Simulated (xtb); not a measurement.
**C3H3F3: frequency calculation (part 1 of 2)**

System: C3H3F3.
Method: GFN2-xTB (xtb 6.7.1 later snapshot).

The geometry was optimised with GFN2-xTB.

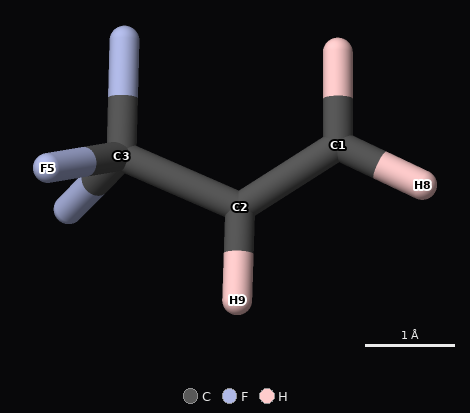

Figure 1. The structure as given in the input (stick view, seen at a tilt; atoms are numbered from 1 in the order of the input). Bond lengths as drawn: C–C 1.32 to 1.50 Å, C–F 1.34 to 1.35 Å and C–H 1.08 Å.

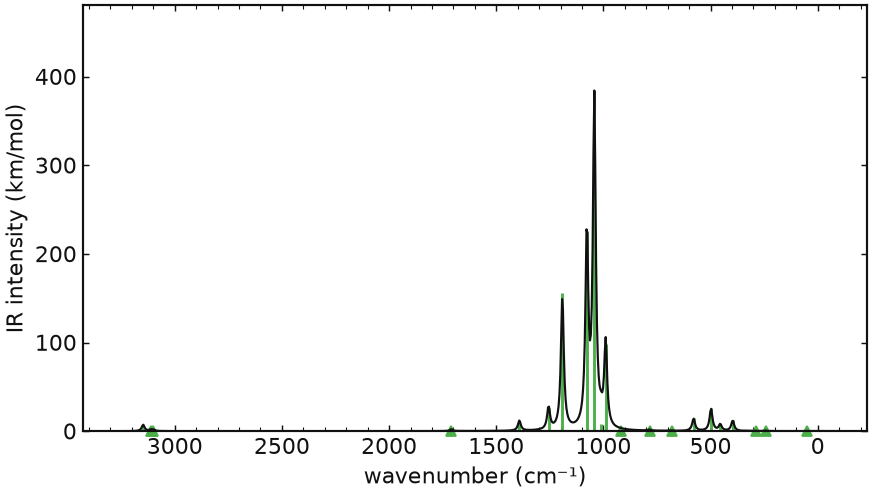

Figure 2. Harmonic infrared spectrum, unscaled: sticks (degenerate modes added up, dark ones marked on the axis) with a Lorentzian envelope of 16 cm⁻¹ full width, scaled to the tallest stick. 21 modes from 48 to 3147 cm⁻¹, none imaginary. The strongest line is at 1042 cm⁻¹ (384 km/mol).

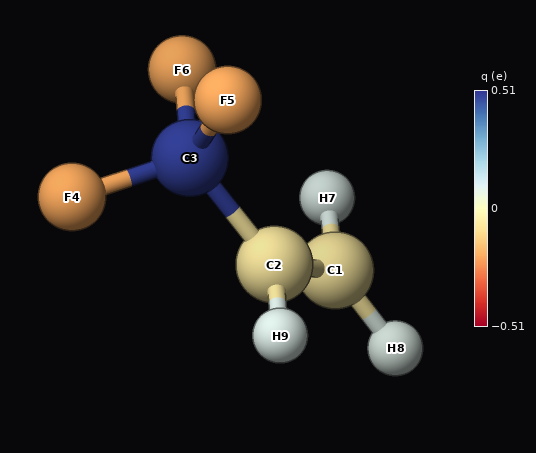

Figure 3. Mulliken charges, as the colour of each atom (ball-and-stick view, seen at a tilt; atoms are numbered from 1 in the order of the input). By element: C −0.06 to +0.49, F −0.21 to −0.20 and H +0.08 to +0.09 e.

The input and output of the run follow.

**Input file (geom.xyz)**
```
9

C      0.183645    -1.283954     0.561341
C     -0.505736    -0.203376     0.251392
C      0.087920     0.957491    -0.486783
F     -0.558229     1.196654    -1.642776
F      0.008328     2.095707     0.226756
F      1.379282     0.791844    -0.798477
H      1.222714    -1.389055     0.296132
H     -0.271193    -2.101550     1.092096
H     -1.546720    -0.063761     0.500310
```

**File detailed.inp**
```
$symmetry
   desy=0.001
$end
```

Command:
```bash
xtb geom.xyz --hess -I detailed.inp --gfn 2 -c 0 -P 1 | tee run.log
```

**What the program printed**
```
* xtb version 6.7.1
   ID    Z sym.   atoms
    1    6 C      1-3
    2    9 F      4-6
    3    1 H      7-9

           -------------------------------------------------
          |                Calculation Setup                |
           -------------------------------------------------

          program call               : xtb geom.xyz --hess -I detailed.inp --gfn 2 -c 0 -P 1
          coordinate file            : geom.xyz
          omp threads                :                     1

           -------------------------------------------------
          |                 G F N 2 - x T B                 |
           -------------------------------------------------

      * Hamiltonian:
        H0-scaling (s, p, d)           1.850000    2.230000    2.230000
        zeta-weighting                 0.500000
      * Dispersion:
        s8                             2.700000
        a1                             0.520000
        a2                             5.000000
        s9                             5.000000
      * Repulsion:
        kExp                           1.500000    1.000000
        rExp                           1.000000
      * Coulomb:
        alpha                          2.000000
        third order                    shell-resolved
        anisotropic                    true
        a3                             3.000000
        a5                             4.000000
        cn-shift                       1.200000
        cn-exp                         4.000000
        max-rad                        5.000000

          ...................................................
          :                      SETUP                      :
          :.................................................:
          :  # basis functions                  27          :
          :  # atomic orbitals                  27          :
          :  # shells                           15          :
          :  # electrons                        36          :
          :  max. iterations                   250          :
          :  Hamiltonian                  GFN2-xTB          :
          :  restarted?                      false          :
          :  GBSA solvation                  false          :
          :  PC potential                    false          :
          :  electronic temp.          300.0000000     K    :
          :  accuracy                    1.0000000          :
          :  -> integral cutoff          0.2500000E+02      :
          :  -> integral neglect         0.1000000E-07      :
          :  -> SCF convergence          0.1000000E-05 Eh   :
          :  -> wf. convergence          0.1000000E-03 e    :
          :  Broyden damping             0.4000000          :
          :  net charge                          0          :
          :  unpaired electrons                  0          :
          ...................................................

 iter      E             dE          RMSdq      gap      omega  full diag
   1    -22.2210393 -0.222210E+02  0.519E+00    5.59       0.0  T
   2    -22.2750182 -0.539789E-01  0.295E+00    5.57       1.0  T
   3    -22.2765236 -0.150544E-02  0.137E+00    5.54       1.0  T
   4    -22.2770594 -0.535807E-03  0.396E-01    5.54       1.0  T
   5    -22.2779467 -0.887325E-03  0.945E-02    5.52       1.0  T
   6    -22.2779798 -0.330744E-04  0.436E-02    5.53       1.0  T
   7    -22.2779825 -0.268561E-05  0.827E-03    5.53       4.0  T
   8    -22.2779825 -0.260460E-07  0.195E-03    5.53      17.1  T
   9    -22.2779826 -0.234851E-07  0.379E-04    5.53      87.9  T
  10    -22.2779826 -0.103423E-09  0.996E-05    5.53     334.6  T

   *** convergence criteria satisfied after 10 iterations ***

         #    Occupation            Energy/Eh            Energy/eV
      -------------------------------------------------------------
         1        2.0000           -0.8805489             -23.9610
       ...           ...                  ...                  ...
        12        2.0000           -0.5383984             -14.6506
        13        2.0000           -0.5351530             -14.5623
        14        2.0000           -0.5334098             -14.5148
        15        2.0000           -0.5332830             -14.5114
        16        2.0000           -0.5119099             -13.9298
        17        2.0000           -0.4800756             -13.0635
        18        2.0000           -0.4742565             -12.9052 (HOMO)
        19                         -0.2711232              -7.3776 (LUMO)
        20                          0.0345858               0.9411
        21                          0.0423549               1.1525
        22                          0.0806285               2.1940
        23                          0.1082454               2.9455
       ...                                ...                  ...
        27                          0.5717467              15.5580
      -------------------------------------------------------------
                  HL-Gap            0.2031333 Eh            5.5275 eV
             Fermi-level           -0.3726898 Eh          -10.1414 eV

 SCC (total)                   0 d,  0 h,  0 min,  0.003 sec
 SCC setup                      ...        0 min,  0.000 sec (  1.521%)
 Dispersion                     ...        0 min,  0.000 sec (  1.065%)
 classical contributions        ...        0 min,  0.000 sec (  0.152%)
 integral evaluation            ...        0 min,  0.000 sec ( 13.694%)
 iterations                     ...        0 min,  0.002 sec ( 53.389%)
 molecular gradient             ...        0 min,  0.001 sec ( 27.519%)
 printout                       ...        0 min,  0.000 sec (  2.358%)

         :::::::::::::::::::::::::::::::::::::::::::::::::::::
         ::                     SUMMARY                     ::
         :::::::::::::::::::::::::::::::::::::::::::::::::::::
         :: total energy             -22.121991831943 Eh    ::
         :: gradient norm              0.000046345048 Eh/a0 ::
         :: HOMO-LUMO gap              5.527538901936 eV    ::
         ::.................................................::
         :: SCC energy               -22.277981101645 Eh    ::
         :: -> isotropic ES            0.043180622904 Eh    ::
         :: -> anisotropic ES         -0.000333291862 Eh    ::
         :: -> anisotropic XC         -0.012873439774 Eh    ::
         :: -> dispersion             -0.004121531801 Eh    ::
         :: repulsion energy           0.155989269701 Eh    ::
         :: add. restraining           0.000000000000 Eh    ::
         :: total charge              -0.000000000000 e     ::
         :::::::::::::::::::::::::::::::::::::::::::::::::::::

           -------------------------------------------------
          |                Numerical Hessian                |
           -------------------------------------------------
step length          :   0.00500
SCC accuracy         :   0.30000
Hessian scale factor :   1.00000
frozen atoms in %    :   0.00000    0
RMS gradient         :   0.00005
estimated CPU  time      0.00 min

writing file <hessian>, containing the non-mass-weighted Hessian matrix in atomic units (Eₕ/Bohr²).

 projected vibrational frequencies (cm⁻¹)
eigval :       -0.00    -0.00    -0.00    -0.00     0.00     0.00
eigval :       48.12   243.35   285.68   396.66   454.64   497.79
eigval :      579.08   680.60   784.56   916.80   989.38  1011.22
eigval :     1042.32  1077.15  1191.45  1255.78  1391.98  1709.19
eigval :     3099.26  3112.02  3147.46
           -------------------------------------------------
          |                Property Printout                |
           -------------------------------------------------

    * Orbital Energies and Occupations
```

The xtb run behind this (9 atoms in its input) took 0.14 s on one thread of Arm Neoverse V2. The host was shared, so the time is rough.
